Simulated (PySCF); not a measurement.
## C4H4ClFSi: core-level calculation

System: C4H4ClFSi.
Method: delta-SCF UKS PBE, pcX-2 on the ionised atom, pcseg-1 elsewhere, spin-free X2C (PySCF 2.14.0).

Figures and captions count atoms from 1; the log counts them from 0 in places.

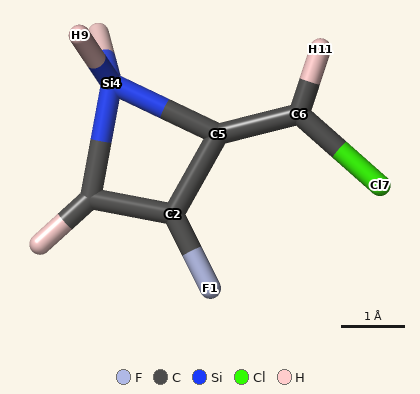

Figure 1. The structure (stick view, seen on its broad side; atoms are numbered from 1 in the order of the input). Bond lengths as drawn: C–C 1.34 to 1.47 Å, C–Cl 1.73 Å, C–F 1.32 Å, C–H 1.09 Å, C–Si 1.86 to 1.89 Å and H–Si 1.49 Å.

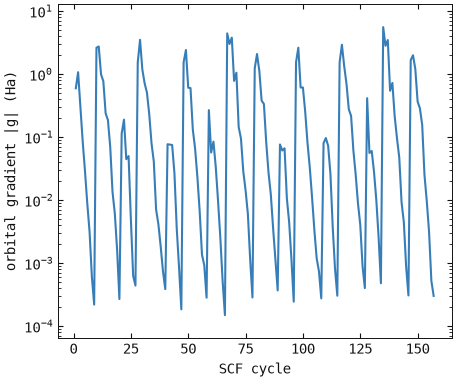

Figure 2. Convergence of the self-consistent field: orbital gradient |g| against the SCF cycle. All cycles printed in the log are drawn one after another.

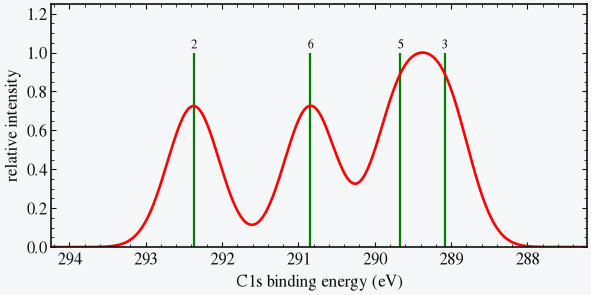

Figure 3. C1s binding energies by ΔSCF of the atoms computed, labelled by atom number, with a Gaussian envelope of 0.8 eV full width. They run from 289.08 eV (atom 3) to 292.37 eV (atom 2).

These pictures come from the run below.

## Input
```
{"job": {"kind": "xps", "xc": "PBE"}, "charge": 0, "multiplicity": 1}
F      1.360389     1.900434     0.166723
C      0.348122     1.057912     0.229555
C     -0.890506     1.294690     0.727839
Si    -1.396286    -0.451319     0.310991
C      0.408388    -0.325533    -0.250356
C      1.371733    -1.066726    -0.802764
Cl     2.968701    -0.508143    -1.139434
H     -1.261443     2.221448     1.163343
H     -2.413055    -0.646669    -0.763116
H     -1.678027    -1.389184     1.436491
H      1.215071    -2.108546    -1.091860
```

The first line tells a small driver script what to run in PySCF; the rest is the geometry in Å.

Launch command:
```bash
OMP_NUM_THREADS=1 python <driver script> task.json out
```

## The program's output
```
ground state, core basis on atom 0 (F), 157 functions
  cycle   1  E = -1005.54766492  |g| = 5.95e-01
  cycle   2  E = -1005.34539001  |g| = 1.07e+00
  cycle   3  E = -1005.59308880  |g| = 3.04e-01
  cycle   4  E = -1005.62209316  |g| = 8.50e-02
  cycle   5  E = -1005.62341997  |g| = 2.88e-02
  cycle   6  E = -1005.62357259  |g| = 8.83e-03
  cycle   7  E = -1005.62359336  |g| = 3.12e-03
  cycle   8  E = -1005.62359414  |g| = 6.06e-04
  cycle   9  E = -1005.62359652  |g| = 2.19e-04
  E(ground) = -1005.62365231 Eh
hole in F 1s of atom 0
  cycle   1  E = -979.26984630  |g| = 2.62e+00
[... 137 cycles left out ...]
  cycle   2  E = -995.79906013  |g| = 1.99e+00
  cycle   3  E = -997.11715906  |g| = 1.20e+00
  cycle   4  E = -998.11917735  |g| = 3.66e-01
  cycle   5  E = -998.15584301  |g| = 2.86e-01
  cycle   6  E = -998.18446990  |g| = 1.56e-01
  cycle   7  E = -998.19748393  |g| = 2.49e-02
  cycle   8  E = -998.19776209  |g| = 9.60e-03
  cycle   9  E = -998.19780033  |g| = 3.09e-03
  cycle  10  E = -998.19780487  |g| = 5.20e-04
  cycle  11  E = -998.19780418  |g| = 3.01e-04
  E(ion) = -998.19735994 Eh   <S^2> = 0.7518   hole on atom = 1.001   binding energy = 205.832 eV
  2p3/2 = 205.090 eV   2p1/2 = 206.760 eV
```

## Key numbers

- outcome: converged
- hardware: 1 CPU thread, shared host
- wall time: 41 s
- peak memory: 0.57 GiB

Hardware used: one thread of Arm Neoverse V1. The machine was shared with other jobs.
